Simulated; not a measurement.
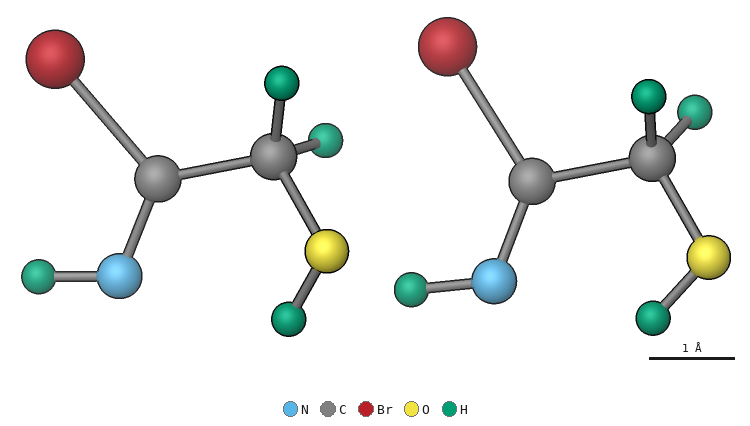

Two geometries of C2H4BrNO (coarse preliminary run), drawn at one scale. One is the start of a relaxation, the other its converged end. Style: ball-and-stick. Shown at a tilt.

Computed with an electronic-structure code, RKS PBE-D4/def2-SVP. Set-up: force threshold 0.03 eV/Å; at most 200 steps.

### Which geometry has the lower energy?

The right one is the relaxed one. The start comes from a force field. The largest move after the best rigid fit is that of the Br atom, 0.44 Å. By element the largest moves are Br 0.44 Å, H 0.35 Å, O 0.31 Å, N 0.24 Å, C 0.07 Å. Some distances before and after: C–C 1.437 → 1.511 Å, Br–C 1.872 → 1.945 Å, C–O 1.454 → 1.393 Å, H–N 0.985 → 1.029 Å. Bond angles that change, for instance: N–C–Br 115.6° → 125.4°, O–C–H 105.5° → 112.3°, Br–C–C 120.1° → 114.1°. Among other motions, groups turn about C–O by about 30°, C–C by about 30°. The energy falls by 44.4 kJ/mol in 9 geometry steps. Largest force component: 3.5 eV/Å at the start, 0.029 eV/Å at the end.

A run of the calculation behind this (9 atoms in its input) took 15 s of wall time on 4 threads of Arm Neoverse V1. Command: `dft run in.yaml --threads 4 --pin off --events-out ev --progress --plain --max-ram 10444MiB`. The host was shared with other jobs. The program was a development build.
